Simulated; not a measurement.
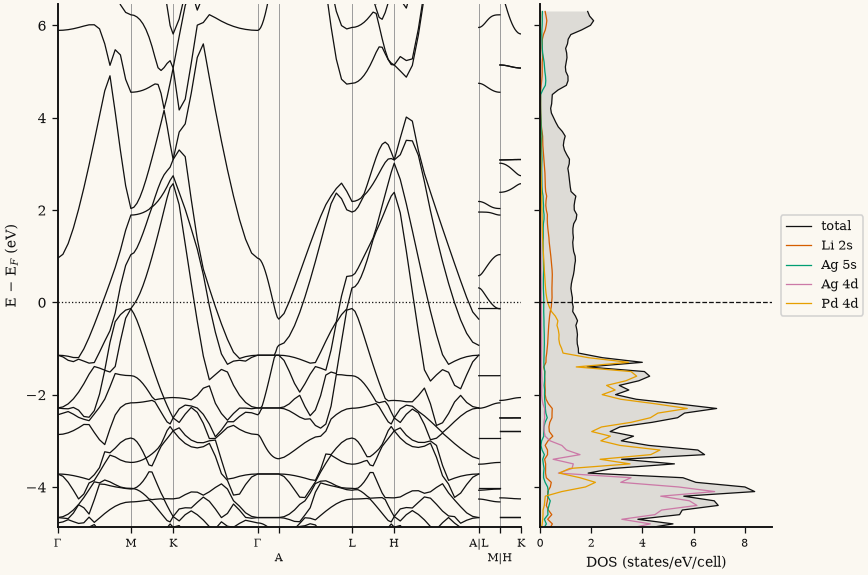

Band structure and density of states of Li₂AgPd, space group P-3m1, 4 atoms in the cell. Level of theory: DFT PBE, scalar-relativistic, plane waves, PAW, no spin polarisation, 18×18×6 k mesh, 420 eV cutoff, Gaussian smearing of 0.1 eV. Energies are counted from the Fermi level. The partial curves are projected on Löwdin-orthogonalised atomic shells; they sum to less than the total at higher energies, where shells without a projector contribute.

A metal: 4 bands cross the Fermi level along this path. Bands cross the Fermi level on Γ–M, M–K, K–Γ, Γ–A, A–L, H–A and L–M, and not on L–H and H–K. At M the nearest levels lie 0.14 eV below and 1.03 eV above the Fermi level. The density of states at the Fermi level is about 1.3 per eV and cell (mean within 0.25 eV), or 0.32 per atom.

The structure is an invented one, so it need not be a known or stable phase.

Time and hardware: the PBE single point behind this (4 atoms in its input) took 47 s of wall time on one thread of Intel Xeon Platinum 8488C (Sapphire Rapids), with a peak memory of 0.76 GiB. The host was shared, and the program was a development build.
